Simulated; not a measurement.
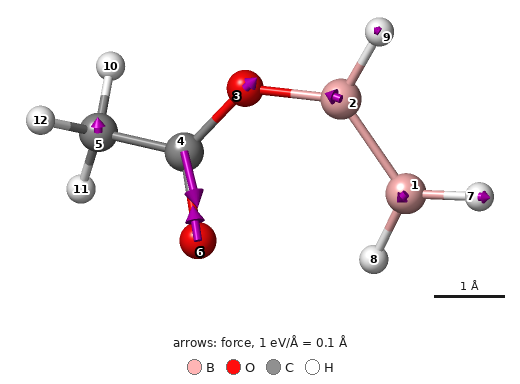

Starting geometry of C2H6B2O2 (coarse preliminary run) with the computed forces as purple arrows. Style: ball-and-stick. Shown at a tilt.

The start comes from a force field.

Theory: RKS PBE-D4/def2-SVP.

The input:
```yaml
crystal:
  periodic: [false, false, false]
  atoms:
    - {symbol: B, position_ang: [-0.830300, -1.698100, 1.636000]}
    - {symbol: B, position_ang: [0.441500, -0.644700, 1.568500]}
    - {symbol: O, position_ang: [0.759900, 0.229200, 0.387800]}
    - {symbol: C, position_ang: [0.001900, 0.618200, -0.635500]}
    - {symbol: C, position_ang: [0.486300, 1.305500, -1.839600]}
    - {symbol: O, position_ang: [-1.318400, 0.456600, -0.540700]}
    - {symbol: H, position_ang: [-1.006100, -2.349400, 2.567900]}
    - {symbol: H, position_ang: [-1.577800, -1.740100, 0.702400]}
    - {symbol: H, position_ang: [1.230500, -0.715800, 2.492300]}
    - {symbol: H, position_ang: [1.544000, 1.014700, -1.955400]}
    - {symbol: H, position_ang: [-0.110100, 1.051600, -2.708300]}
    - {symbol: H, position_ang: [0.455500, 2.417300, -1.641200]}
basis:
  gaussian: {orbitals: def2-SVP}
hamiltonian: {xc: pbe, dispersion: d4}
relax: {f_tol: 0.03, max_steps: 200}
```

Command:
```bash
dft run in.yaml --threads 4 --pin off --events-out ev --progress --plain --max-ram 10444MiB
```

Is this structure relaxed? If not, where do the atoms go?

It isn't relaxed: the largest force vector, on C4, is 8.65 eV/Å. The final displacements have little in common with the starting forces (cosine between the two patterns 0.03). H7 moves most after the best rigid fit: 1.90 Å. Largest moves by element: H 1.90 Å, O 0.93 Å, B 0.74 Å, C 0.37 Å. Near-neighbour distances that change, for instance: B1–O6 3.101 → 1.620 Å, B1–C4 3.349 → 2.367 Å, B1–H7 1.150 → 1.233 Å, C4–O6 1.334 → 1.257 Å. New bonds form: B1–O6 (3.10 → 1.62 Å). Bond angles that change, for instance: B1–B2–H9 115.5° → 143.0°, B2–O3–C4 130.8° → 109.7°, B1–B2–O3 124.4° → 105.0°. Among other motions, groups turn about C4–C5 by about 30°. After 16 accepted moves (17 points after the start) the energy has fallen by 257.5 kJ/mol. Largest force component: 8.4 eV/Å at the start, 0.027 eV/Å at the end. The line search rejected the trial step at point 12 of the run, counted from 0. Cost: 20 s on 4 threads of Arm Neoverse V2, with other jobs on the host.
